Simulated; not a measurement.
# HfO₂: zone-centre modes as displacements

HfO₂ (space group P3̄m1, No. 164). The arrows show how the atoms move in three of the vibrations at the zone centre; half a period later all arrows turn round. Modes computed with PBEsol by linear response, at the computed lattice constants.

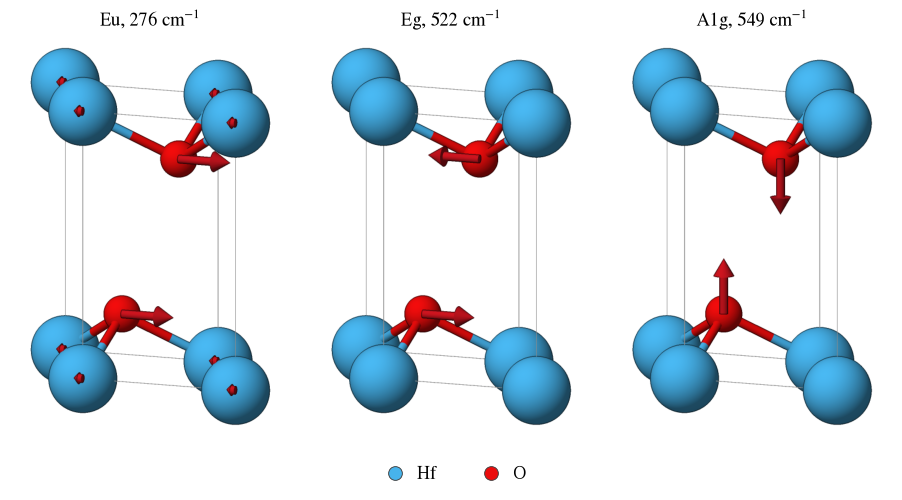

The Eu mode at 276 cm⁻¹ is twofold, so the motion can also point elsewhere; in it O has 85 % of the kinetic energy. The Eg mode at 522 cm⁻¹ is twofold, so the motion can also point elsewhere; in it the Hf atom stays at rest and the O atoms move. It absorbs no infrared light. The A1g mode at 549 cm⁻¹: only O atoms move. It absorbs no infrared light. For polar vibrations these are the transverse frequencies; the longitudinal partner, which the crystal's own electric field lifts, lies higher.

This is a hypothetical crystal: its structure was drawn up for calculations, not measured.

The run (DFPT phonons, PBEsol, HfO2, 3 atoms, k-mesh 9×9×6, cutoff 420 eV) took 71 s on 2 threads of Arm Neoverse V1, shared host.
